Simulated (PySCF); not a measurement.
## Electronic structure of C6H5Cl3O in real space

```xyz
15

O     0.0120    2.4430    0.1411
C     0.3733    1.3096   -0.0213
C     1.6415    0.8280   -0.5674
C     1.6951   -0.5028   -0.5519
C     0.4629   -1.1336    0.0027
C    -0.4519    0.0492    0.3486
C    -1.7629    0.0324   -0.4178
Cl   -2.6536   -1.4814   -0.0860
Cl   -2.7994    1.3931    0.0444
Cl   -1.4521    0.1172   -2.1704
H     2.3970    1.5064   -0.9194
H     2.5185   -1.1056   -0.8957
H     0.6952   -1.7352    0.8830
H     0.0094   -1.8004   -0.7327
H    -0.6894    0.0881    1.4151
```

Geometry: GFN2-xTB.

Method: PBE0/pcSseg-1, SCF density, gas phase, non-relativistic (PySCF).

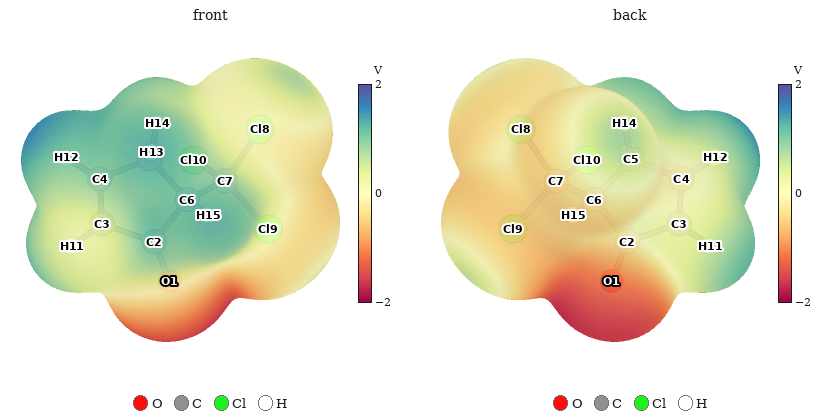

Figure 1. The electrostatic potential painted on the density surface at 0.002 e/bohr³, seen from the front and from behind; red is negative and blue positive.

Describe the electrostatic potential map.

Answer. The most negative region (about −1.7 V) lies over O1, the most positive (about +1.5 V) over H12. Cl8 shows a σ-hole: about +0.8 V at the tip opposite its bond, against about −0.1 V on its flanks. Cl9 shows a σ-hole: about +0.6 V at the tip opposite its bond, against about −0.6 V on its flanks. Cl10 shows a σ-hole: about +0.7 V at the tip opposite its bond, against about −0.2 V on its flanks. O1 is a likely acceptor of a hydrogen bond.

How polar is the molecule by this calculation?

Answer. Its dipole moment is 4.25 D.

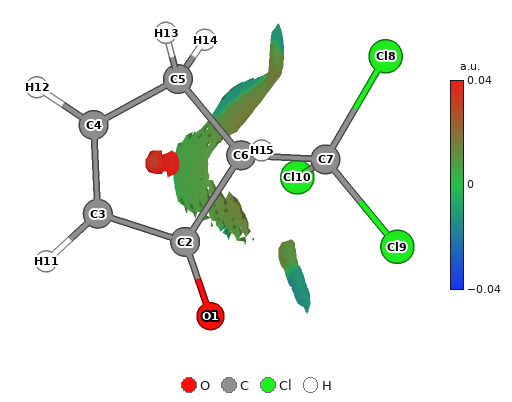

Figure 2. Non-covalent interaction (NCI) plot: the surface where the reduced density gradient is 0.5, for densities under 0.05 a.u., coloured by sign(λ₂)ρ; seen across its widest extent.

What holds or crowds the atoms apart from the covalent bonds?

Answer. Between O1 and C2 on one side and Cl9 on the other: a weak contact, attractive (blue-green) on one side and crowded (olive to red) on the other; between H14 and C5 on one side and Cl8 and C7 on the other: a weak contact (green); inside the ring or cage of C2, C3, C4, C5 and C6: steric crowding (red).

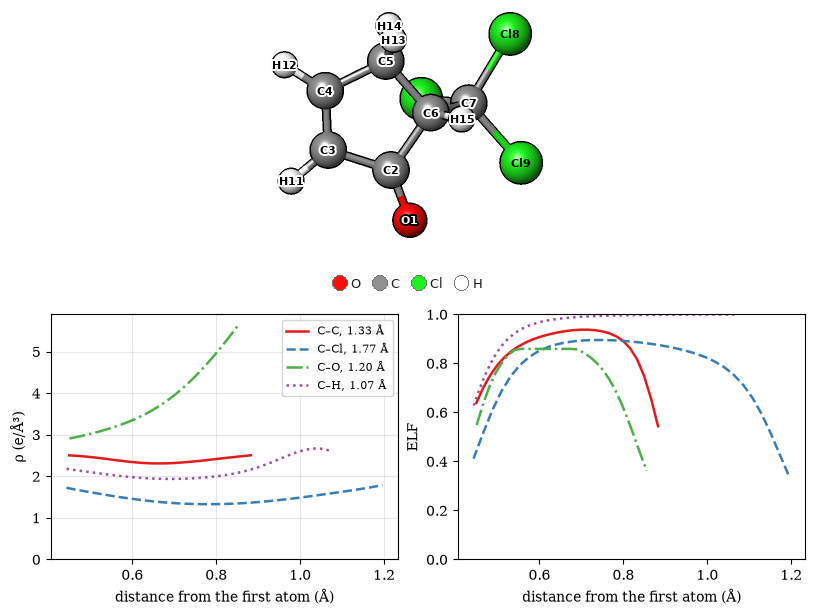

Figure 3. Total electron density and electron localisation function along straight lines between neighbouring atoms. The curves leave out the atomic cores. The structure is drawn too.

Compare the contacts.

Answer. C–C (1.33 Å): ρ at the midpoint is about 2.3 e/Å³; the ELF peaks at about 0.95 between the atoms (a short, multiple covalent bond).
C–Cl (1.77 Å): ρ is about 1.4 e/Å³ halfway; the ELF peaks at about 0.90 between the atoms: a covalent bond.
C–O (1.20 Å): ρ is about 3.4 e/Å³ halfway; the ELF peaks at about 0.85 between the atoms: a short, multiple covalent bond.
C–H (1.07 Å): the density is about 2.1 e/Å³ at the midpoint; the ELF climbs to about 1 towards the hydrogen, as it does in any bond to H; an ordinary covalent bond to hydrogen.

Cost: the PBE0/pcSseg-1 NMR shielding run behind this (15 atoms in its input) took 40 s on one thread (processor not recorded).
